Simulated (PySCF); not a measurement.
**Run report: C4H9Al, X-ray absorption calculation**

The run: X-ray absorption calculation of C4H9Al. Method and program: core-valence-separated TDA BHandHLYP/aug-pcX-1 H:pcseg-1 Al:def2-SVPD, K edges, non-relativistic, gas phase (PySCF 2.14.0).

The geometry comes from this level: PBE0-D3(BJ)/def2-SVP.

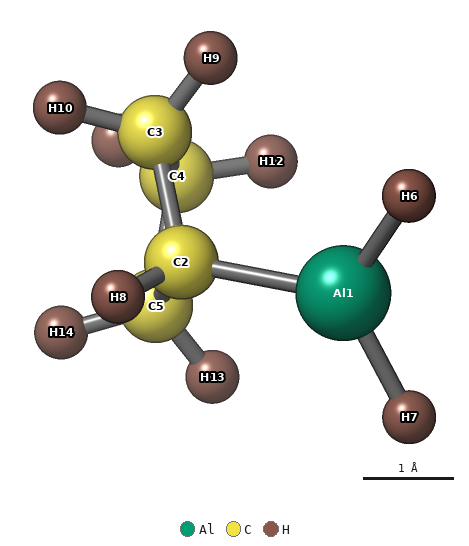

Figure 1. The structure (ball-and-stick view, seen at a tilt; atoms are numbered from 1 in the order of the input). Sticks mark near contacts. Bond lengths as drawn: Al–C 1.97 Å, Al–H 1.60 Å, C–C 1.54 to 1.55 Å and C–H 1.10 to 1.11 Å.

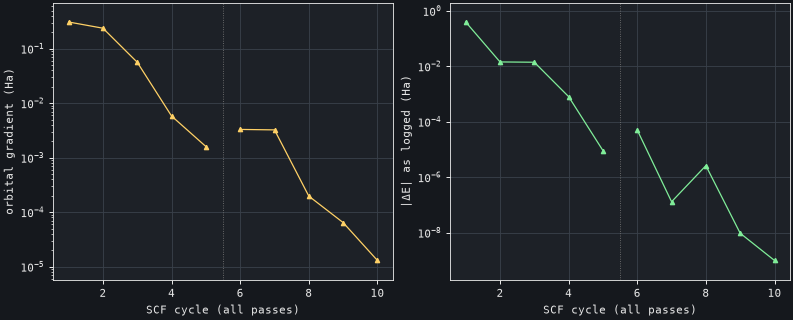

Figure 2. Convergence of the self-consistent field: orbital gradient and size of the energy change against the SCF cycle. The dotted line marks the change from a coarse to the final integration grid. The first 5 cycles use a coarse grid, the final grid takes over at cycle 6, and the field converges after 10 cycles in all.

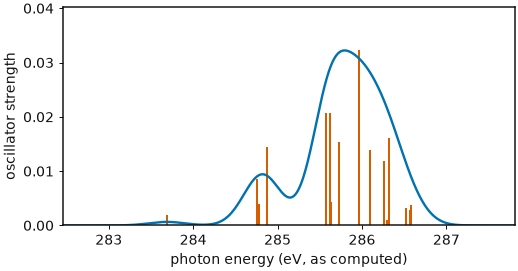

Figure 3. Core excitations at the C K edge, with a Gaussian envelope of 0.5 eV full width. The first lies at 283.69 eV, the strongest at 285.96 eV (f = 0.032).

The input and output of the run follow.

The input
```
{"job": {"kind": "xas", "xc": "BHandHLYP", "basis": {"default": "aug-pcX-1", "H": "pcseg-1", "Al": "def2-SVPD"}}, "charge": 0, "multiplicity": 1}
Al     1.997917    -0.614213     0.531268
C      0.252092     0.275030     0.690969
C     -0.206493     1.133851    -0.518564
C     -1.082145    -0.050971    -0.965525
C     -1.001566    -0.612607     0.465409
H      3.228112     0.139604    -0.150209
H      2.203438    -2.086110     1.112392
H      0.269135     0.813550     1.659514
H      0.550746     1.508731    -1.226937
H     -0.824179     1.990310    -0.201760
H     -2.077225     0.166449    -1.382692
H     -0.547434    -0.697511    -1.682259
H     -0.912685    -1.705130     0.584933
H     -1.856287    -0.276632     1.075442
```

The first line tells a small driver script what to run in PySCF; the rest is the geometry in Å.

Launched with:
```bash
OMP_NUM_THREADS=1 python <driver script> task.json out
```

Log
```
coarse grid: 11552 points
cycle   1  E = -399.9304249152  dE =  3.953e-01  |g| = 3.085e-01  |ddm| = 4.766e+00
cycle   2  E = -399.9447595193  dE = -1.433e-02  |g| = 2.374e-01  |ddm| = 1.305e+00
cycle   3  E = -399.9587461722  dE = -1.399e-02  |g| = 5.627e-02  |ddm| = 3.923e-01
cycle   4  E = -399.9595487144  dE = -8.025e-04  |g| = 5.802e-03  |ddm| = 1.063e-01
cycle   5  E = -399.9595577915  dE = -9.077e-06  |g| = 1.603e-03  |ddm| = 2.122e-02
final grid: 105072 points
cycle   6  E = -400.0117881926  dE = -5.000e-05  |g| = 3.299e-03  |ddm| = 6.447e-02
cycle   7  E = -400.0117880631  dE =  1.295e-07  |g| = 3.237e-03  |ddm| = 9.165e-03
cycle   8  E = -400.0117906669  dE = -2.604e-06  |g| = 1.972e-04  |ddm| = 4.509e-03
cycle   9  E = -400.0117906764  dE = -9.470e-09  |g| = 6.447e-05  |ddm| = 4.815e-04
cycle  10  E = -400.0117906773  dE = -9.856e-10  |g| = 1.301e-05  |ddm| = 1.353e-04
converged SCF energy = -400.0117906773

C K edge
   eV          f      from atoms
  283.687   0.00194   C1
  284.758   0.00861   C3
  284.783   0.00396   C4
  284.786   0.00179   C2
  284.871   0.01441   C1
  285.575   0.02078   C1
  285.624   0.02066   C2 C4 C1
  285.626   0.01286   C4 C2
  285.632   0.00434   C1
  285.726   0.01539   C3
  285.959   0.01368   C2 C4
  285.962   0.03224   C4 C2
  286.092   0.01386   C3
  286.257   0.01180   C3
  286.298   0.00094   C1
  286.317   0.01620   C4
  286.318   0.00828   C2
  286.525   0.00328   C1
  286.575   0.00281   C3
  286.577   0.00375   C4
```

Results in brief

```csv
quantity,value
outcome,converged
total energy,−400.011791 hartree
HOMO,−8.44 eV
LUMO,−0.67 eV
dipole moment,0.79 D
hardware,"1 CPU thread, shared host"
wall time,33 s
peak memory,0.79 GiB
```

Hardware: one thread of Intel Xeon at 2.5 GHz. The machine was shared with other jobs.
